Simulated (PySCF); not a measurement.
# GeSiH4O (SMILES [SiH3][O][GeH]): levels of theory compared

Wanted: a comparison of 6 runs (HF/STO-3G, HF/3-21G, HF/6-31G, HF/def2-SVP, B3LYP/6-31G*) of GeSiH4O. 

The results are computed with PySCF 2.14.0.

### Step 1. The structure to begin with

The species is GeSiH4O (7 atoms), meant as a singlet with charge 0. SMILES: `[SiH3][O][GeH]`. Geometry: relaxed at PBE0-D4/def2-TZVP. This is one conformer, not always the lowest.

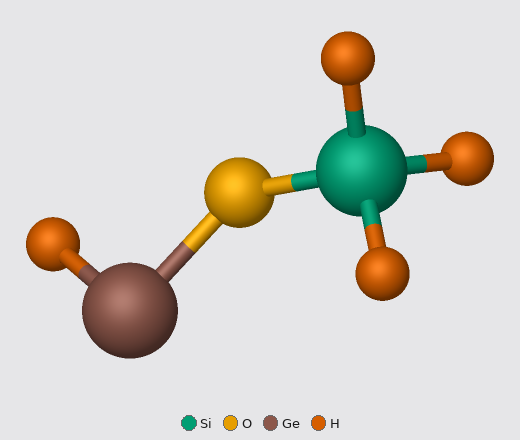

The structure, seen from a chosen angle (silicon teal, oxygen amber, germanium brown, hydrogen orange).

### Step 2. Energy and gradient at HF/STO-3G (run 1)

Contents of input.py:

```python
import pyscf.grad
from pyscf import gto

mol = gto.M(
    atom=[
    ('Si', (-0.741700, 0.650900, -0.296500)),
    ('O', (0.533500, -0.139300, 0.373700)),
    ('Ge', (1.261400, -1.756200, 0.134200)),
    ('H', (-1.409200, -0.197600, -1.323800)),
    ('H', (-0.260900, 1.901300, -0.937500)),
    ('H', (-1.722500, 0.988100, 0.766400)),
    ('H', (2.400800, -1.515100, 1.238000)),
],
    max_memory=1860,
    basis='sto-3g',
    verbose=4,
)

calc0 = mol.RHF()
calc0.conv_tol = 1e-10
calc0.kernel()
if not calc0.converged:
    calc0 = calc0.newton().run(calc0.mo_coeff, calc0.mo_occ)

e_tot = calc0.e_tot
print(f'total energy: {e_tot:.8f} hartree')
grad = calc0.Gradients().kernel()
calc0.analyze()
```

Launch:

```console
$ OMP_NUM_THREADS=1 python input.py
```

Log:

```text
PySCF version 2.14.0

[... 62 lines left out ...]
total energy: -2413.50554772 hartree
[... 19 lines left out ...]
DFT Exchange-Correlation Energy =     -109.065807237122044
[... 7 lines left out ...]
MO #6   energy= -45.3824606662609  occ= 2
[... 5 lines left out ...]
MO #12  energy= -4.45645012710287  occ= 2
[... 5 lines left out ...]
MO #18  energy= -0.603865757444618 occ= 2
[... 5 lines left out ...]
MO #24  energy= -0.458173743875097 occ= 2
[... 5 lines left out ...]
MO #30  energy= 0.196267165453277  occ= 0
[... 5 lines left out ...]
MO #36  energy= 0.669994988451342  occ= 0
[... 46 lines left out ...]
Dipole moment(X, Y, Z, Debye): -0.35572, -0.05423, -0.33331
```

It took 1.5 s on 1 thread of Arm Neoverse V2, shared host; peak memory 0.12 GiB.

### Step 3. Energy and forces at HF/3-21G (run 2)

Contents of run.py:

```python
from pyscf import gto

mol = gto.Mole()
mol.atom = '''
Si      -0.741700       0.650900      -0.296500
O        0.533500      -0.139300       0.373700
Ge       1.261400      -1.756200       0.134200
H       -1.409200      -0.197600      -1.323800
H       -0.260900       1.901300      -0.937500
H       -1.722500       0.988100       0.766400
H        2.400800      -1.515100       1.238000
'''
mol.verbose = 4
mol.basis = '3-21g'
mol.max_memory = 1860
mol.spin = 0
mol.build()

calc0 = mol.RHF()
calc0.conv_tol = 1e-10
calc0.kernel()
if not calc0.converged:
    calc0 = calc0.newton().run(calc0.mo_coeff, calc0.mo_occ)

e_final = calc0.e_tot
print(f'total energy: {e_final:.8f} hartree')
grad = calc0.nuc_grad_method().kernel()
dip = calc0.dip_moment()
pop, q = calc0.mulliken_pop()
```

Launch:

```console
$ OMP_NUM_THREADS=1 python run.py
```

Log:

```text
PySCF version 2.14.0

[... 61 lines left out ...]
converged SCF energy = -2429.54053381893
total energy: -2429.54053382 hartree
[... 13 lines left out ...]
Dipole moment(X, Y, Z, Debye): -0.14957, -0.90130, -0.60868
[... 60 lines left out ...]
charge of    6H =     -0.27402
```

It took 1.5 s on 1 thread of Arm Neoverse V2, shared host; peak memory 0.12 GiB.

Run 3 isn't shown in full; the table further down has it.

### Step 4. Energy and gradient at HF/def2-SVP (run 4)

Contents of run.py:

```python
# [SiH3][O][GeH]
from pyscf import gto

molecule = gto.Mole()
molecule.atom = '''
Si      -0.741700       0.650900      -0.296500
O        0.533500      -0.139300       0.373700
Ge       1.261400      -1.756200       0.134200
H       -1.409200      -0.197600      -1.323800
H       -0.260900       1.901300      -0.937500
H       -1.722500       0.988100       0.766400
H        2.400800      -1.515100       1.238000
'''
molecule.basis = 'def2-svp'
molecule.verbose = 3
molecule.spin = 0
molecule.charge = 0
molecule.max_memory = 1860
molecule.build()

hf = molecule.RHF()
hf.conv_tol = 1e-10
hf.kernel()
if not hf.converged:
    hf = hf.newton().run(hf.mo_coeff, hf.mo_occ)

e_final = hf.e_tot
print('E(%s) = %.9f' % ('HF', e_final))
grad = hf.nuc_grad_method().kernel()
hf.analyze()
```

Launch:

```console
$ OMP_NUM_THREADS=1 python run.py
```

Log:

```text
converged SCF energy = -2441.10427690841
[... 15 lines left out ...]
MO #4   energy= -46.2507941466977  occ= 2
[... 9 lines left out ...]
MO #14  energy= -4.25535241029886  occ= 2
[... 9 lines left out ...]
MO #24  energy= -0.567017499349881 occ= 2
[... 9 lines left out ...]
MO #34  energy= 0.216591809960886  occ= 0
[... 9 lines left out ...]
MO #44  energy= 0.547105009872308  occ= 0
[... 9 lines left out ...]
MO #54  energy= 0.831906307845302  occ= 0
[... 9 lines left out ...]
MO #64  energy= 1.78057810289209   occ= 0
[... 9 lines left out ...]
MO #74  energy= 2.48089817779728   occ= 0
[... 9 lines left out ...]
MO #84  energy= 3.52483210180119   occ= 0
[... 8 lines left out ...]
Dipole moment(X, Y, Z, Debye):  0.10651, -0.95570, -0.41859
```

Run time: 4.5 s. Hardware: 1 thread of Arm Neoverse V2, shared host; peak memory 0.17 GiB.

Run 5 isn't shown in full; the table further down has it.

### Step 5. Energy and gradient at B3LYP/6-31G(d) (Cartesian functions) (run 6)

Contents of calc.py:

```python
# [SiH3][O][GeH]
from pyscf import gto, dft

mol = gto.M(
    atom=[
    ('Si', (-0.741700, 0.650900, -0.296500)),
    ('O', (0.533500, -0.139300, 0.373700)),
    ('Ge', (1.261400, -1.756200, 0.134200)),
    ('H', (-1.409200, -0.197600, -1.323800)),
    ('H', (-0.260900, 1.901300, -0.937500)),
    ('H', (-1.722500, 0.988100, 0.766400)),
    ('H', (2.400800, -1.515100, 1.238000)),
],
    verbose=3,
    max_memory=1860,
    cart=True,
    basis='6-31g*',
)

mf = dft.RKS(mol, xc='b3lyp')
mf.conv_tol = 1e-10
mf.grids.level = 5
mf.kernel()
if not mf.converged:
    mf = mf.newton().run(mf.mo_coeff, mf.mo_occ)

energy = mf.e_tot
print('Final energy', energy)
grad = mf.nuc_grad_method().kernel()
mf.analyze()
```

Launch:

```console
$ OMP_NUM_THREADS=1 python calc.py
```

Log:

```text
converged SCF energy = -2443.91492833097
[... 16 lines left out ...]
MO #5   energy= -44.3507091243318  occ= 2
[... 8 lines left out ...]
MO #14  energy= -3.65656266581769  occ= 2
[... 8 lines left out ...]
MO #23  energy= -0.492125651837661 occ= 2
[... 8 lines left out ...]
MO #32  energy= 0.0508878973238069 occ= 0
[... 8 lines left out ...]
MO #41  energy= 0.233160466447563  occ= 0
[... 8 lines left out ...]
MO #50  energy= 0.631952232728032  occ= 0
[... 8 lines left out ...]
MO #59  energy= 1.14828598432592   occ= 0
[... 8 lines left out ...]
MO #68  energy= 2.58124311650117   occ= 0
[... 8 lines left out ...]
MO #77  energy= 86.6782810666101   occ= 0
[... 8 lines left out ...]
Dipole moment(X, Y, Z, Debye): -0.03838, -0.59363, -0.34931
```

It took 24 s on 1 thread of Arm Neoverse V2, shared host; peak memory 0.75 GiB.

### Step 6. All runs side by side

```csv
run,level,integration grid,Cartesian functions,energy (Eh),dipole moment (D),HOMO energy (eV),LUMO energy (eV),wall time
1,HF/STO-3G,–,no,-2413.505548,0.49,-5.94,5.34,1.5 s
2,HF/3-21G,–,no,-2429.540534,1.10,-9.04,0.76,1.5 s
3,HF/6-31G,–,no,-2441.074549,1.27,-9.19,0.53,5.1 s
4,HF/def2-SVP,–,no,-2441.104277,1.05,-9.32,0.66,4.5 s
5,B3LYP/6-31G* (spherical functions),5,no,-2443.906540,0.68,-6.55,-2.65,23 s
6,B3LYP/6-31G* (Cartesian functions),5,yes,-2443.914928,0.69,-6.54,-2.64,24 s
```

### Step 7. Outcome

| quantity | value |
| --- | --- |
| run 6: total energy | -2443.91493 Eh |
| run 6: dipole moment | 0.69 D |
| run 6: HOMO energy | -6.54 eV |
| run 6: LUMO energy | -2.64 eV |
| run 6: HOMO–LUMO gap | 3.90 eV |
| run 6: largest force on an atom | 0.573 eV/Å |

What this shows: The dipole moment (its size) runs from 0.49 D (HF/STO-3G) to 1.27 D (HF/6-31G). The HOMO–LUMO gap runs from 3.90 eV (B3LYP/6-31G*) to 11.28 eV (HF/STO-3G). The two ends differ in method and basis. In run 1 the basis is minimal, so the values are rough. All runs together took 59 s, the longest 24 s.
